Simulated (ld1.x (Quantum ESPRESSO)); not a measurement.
# Tb: generating and testing a TM potential

Task: generate the file, and judge it by its errors in other configurations, its logarithmic derivatives, its ghosts and its cutoff.

Method: ld1.x (Quantum ESPRESSO) 7.5, PBE, scalar-relativistic.

## Step 1: The atom and the settings

The settings as typed:

```
element                 : terbium (Tb, Z = 65)
type                    : norm-conserving Troullier–Martins (Kleinman–Bylander form)
frozen core             : [Xe]
valence charge          : 11
reference configuration : 4f9 5d0 6s2 6p0
partial waves           : 6s (bound): rc 3.05 bohr; 5d (bound, empty): rc 3.45 bohr; 4f (bound): rc 1.25 bohr; 6p (bound, empty): rc 3.65 bohr
local potential         : the p channel
core correction         : Bessel-smoothed model core, default radius (core density twice the valence density)
```

The nodes and maxima of the atom's own shells, from an earlier all-electron run, set the scale for the radii.

All-electron outer shells of the reference configuration (PBE, scalar-relativistic, ld1.x):

```
shell  level (eV)  outermost node (bohr)  outermost maximum (bohr)
   5s      -47.48                   0.64                      1.18
   5p      -24.83                   0.69                      1.35
   6s       -3.70                   1.60                      3.54
   4f       -3.03                      –                      0.56
   5d       -1.30                   0.78                      2.12
   6p       -1.17                   1.96                      4.83
```

## Step 2: Generating the potential

Tb.in reads:

```
 &input
   title='Tb', zed=65., rel=1, dft='PBE', iswitch=3,
   config='[Xe] 4f9 5d0 6s2 6p0',
   nld=4, rlderiv=3.95, eminld=-2.0, emaxld=5.0, deld=0.02
 /
 &inputp
   pseudotype=2, tm=.true., lloc=1,
   nlcc=.true., new_core_ps=.true.,
   file_pseudopw='Tb.UPF', file_wfcaegen='ae.wfc', file_wfcncgen='nc.wfc', file_beta='beta', file_chi='chi'
 /
4
6S  1  0   2.00   0.00  3.05  3.05  0.0
5D  3  2   0.00   0.00  3.45  3.45  0.0
4F  4  3   9.00   0.00  1.25  1.25  0.0
6P  2  1   0.00   0.00  3.65  3.65  0.0
 &test
   configts(1)='4f9 5d0 6s2 6p0'
 /
```

Launch:

```
$ ld1.x < Tb.in > Tb.out
```

Output in Tb.out (without the banner and most projector matrices):

```text
     Program LD1 v.7.5
     --------------------------- All-electron run ----------------------------

     Tb
     scalar relativistic calculation

     atomic number is 65.00
     dft =PBE   lsd =0 sic =0 latt =0  beta=0.20 tr2=1.0E-14
     Exchange-correlation= PBE
                           (   1   4   3   4   0   0   0)
     mesh =1263 r(mesh) =  99.54529 a.u. xmin = -7.00 dx = 0.01250
     1 Ry =  13.60569312 eV, c = 137.03599908

     n l     nl                  e(Ry)          e(Ha)          e(eV)
     1 0     1S 1( 2.00)     -3811.8057     -1905.9029    -51862.2592
     2 0     2S 1( 2.00)      -631.8709      -315.9354     -8597.0414
     2 1     2P 1( 6.00)      -561.4285      -280.7143     -7638.6239
     3 0     3S 1( 2.00)      -140.1452       -70.0726     -1906.7726
     3 1     3P 1( 6.00)      -118.4253       -59.2126     -1611.2582
     4 0     4S 1( 2.00)       -27.7556       -13.8778      -377.6348
     4 1     4P 1( 6.00)       -20.6065       -10.3033      -280.3658
     3 2     3D 1(10.00)       -90.1443       -45.0722     -1226.4764
     5 0     5S 1( 2.00)        -3.4900        -1.7450       -47.4834
     5 1     5P 1( 6.00)        -1.8249        -0.9125       -24.8292
     4 2     4D 1(10.00)       -10.7983        -5.3992      -146.9188
     4 3     4F 1( 9.00)        -0.2226        -0.1113        -3.0293
     5 2     5D 1( 0.00)        -0.0956        -0.0478        -1.3001
     6 0     6S 1( 2.00)        -0.2723        -0.1361        -3.7045
     6 1     6P 1( 0.00)        -0.0861        -0.0431        -1.1719

     final scf error:  9.3E-15 reached in  29 iterations

     Etot =  -23417.890058 Ry,  -11708.945029 Ha, -318616.625721 eV

     Ekin =   25206.987023 Ry,   12603.493512 Ha,  342958.529995 eV
     Encl =  -57232.422066 Ry,  -28616.211033 Ha, -778686.771319 eV
     Eh   =    9119.289929 Ry,    4559.644965 Ha,  124074.260275 eV
     Exc  =    -511.744945 Ry,    -255.872472 Ha,   -6962.644673 eV

     normalization and overlap integrals

     s(1S/1S) =  1.000000  <r> =   0.0215  <r2> =    0.0006  r(max) =   0.0136
     s(2S/2S) =  1.000000  <r> =   0.0915  <r2> =    0.0099  r(max) =   0.0772
     s(2P/2P) =  1.000000  <r> =   0.0809  <r2> =    0.0080  r(max) =   0.0632
     s(3S/3S) =  1.000000  <r> =   0.2393  <r2> =    0.0655  r(max) =   0.2205
     s(3P/3P) =  1.000000  <r> =   0.2381  <r2> =    0.0657  r(max) =   0.2150
     s(4S/4S) =  1.000000  <r> =   0.5414  <r2> =    0.3309  r(max) =   0.5031
     s(4P/4P) =  1.000000  <r> =   0.5736  <r2> =    0.3743  r(max) =   0.5289
     s(3D/3D) =  1.000000  <r> =   0.2165  <r2> =    0.0551  r(max) =   0.1761
     s(5S/5S) =  1.000000  <r> =   1.3267  <r2> =    1.9829  r(max) =   1.1772
     s(5P/5P) =  1.000000  <r> =   1.5733  <r2> =    2.8232  r(max) =   1.3507
     s(4D/4D) =  1.000000  <r> =   0.6238  <r2> =    0.4517  r(max) =   0.5491
     s(4F/4F) =  1.000000  <r> =   0.9101  <r2> =    1.1651  r(max) =   0.5561
     s(5D/5D) =  1.000000  <r> =   3.4626  <r2> =   15.4701  r(max) =   2.1183
     s(6S/6S) =  1.000000  <r> =   4.1636  <r2> =   19.7612  r(max) =   3.5364
     s(6P/6P) =  1.000000  <r> =   5.9742  <r2> =   41.2636  r(max) =   4.8337

     ------------------------ End of All-electron run ------------------------

     --------------------- Generating NC pseudopotential ---------------------

      Generating local pot.: lloc=1, matching radius rcloc =   3.6500

      Computing core charge for nlcc:

       r > 0.86 : true rho core
      Core charge pseudized with two Bessel functions
      Integrated core pseudo-charge :  30.09

      Wfc   6S  rcut= 3.082  Using Troullier-Martins method

      Wfc   5D  rcut= 3.492  Using Troullier-Martins method

      Wfc   4F  rcut= 1.253  Using Troullier-Martins method

     ------------------- End of pseudopotential generation -------------------

     [... the all-electron block is printed once more ...]


     Computing logarithmic derivative in   3.93292
     Computing logarithmic derivative in   3.93292
     Computing the partial wave expansion
     R is outside the sphere for l=    0 j= 0.00
       no projector for channel:   1
     R is outside the sphere for l=    2 j= 0.00
     R is outside the sphere for l=    3 j= 0.00

     ---------------------- Testing the pseudopotential ----------------------

     Tb
     scalar relativistic calculation

     atomic number is 65.00   valence charge is 11.00
     dft =PBE   lsd =0 sic =0 latt =0  beta=0.20 tr2=1.0E-14
     mesh =1263 r(mesh) =  99.54529 xmin = -7.00 dx = 0.01250

     n l     nl             e AE (Ry)        e PS (Ry)    De AE-PS (Ry)
     4 3     4F   1( 9.00)       -0.22265       -0.22263       -0.00002
     3 2     5D   1( 0.00)       -0.09556       -0.09556       -0.00000
     1 0     6S   1( 2.00)       -0.27228       -0.27228       -0.00000
     2 1     6P   1( 0.00)       -0.08613       -0.08613        0.00000

     eps = 7.8E-15  iter =  8

     Etot =  -23417.890058 Ry,  -11708.945029 Ha, -318616.625721 eV
     Etotps =  -178.669069 Ry,     -89.334535 Ha,   -2430.916525 eV

     Ekin =     264.625092 Ry,     132.312546 Ha,    3600.407791 eV
     Encl =    -160.734870 Ry,     -80.367435 Ha,   -2186.909317 eV
     Ehrt =      91.771276 Ry,      45.885638 Ha,    1248.611812 eV
     Ecxc =    -114.548824 Ry,     -57.274412 Ha,   -1558.516149 eV
     (Ecc =     -85.866294 Ry,     -42.933147 Ha,   -1168.270447 eV)
     Epseu=    -259.781742 Ry,    -129.890871 Ha,   -3534.510662 eV

     ---------------------- End of pseudopotential test ----------------------
```

Wall time 2.4 s (1 thread of Neoverse-V1, shared host). (Generation and the later configuration tests together.)

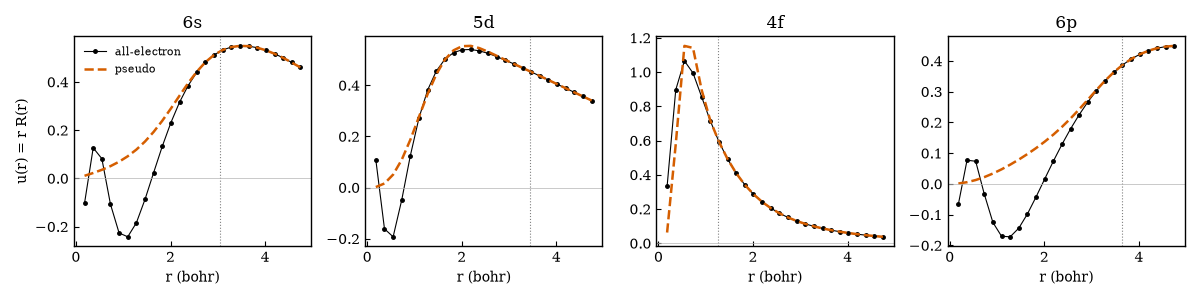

Bound waves of the atom and their pseudo partners (6s, 5d, 4f, 6p), with the matching radii dotted. The curves join 26 sampled radii, too few to resolve the innermost nodes.

(Part 1 of 2 ends here.)
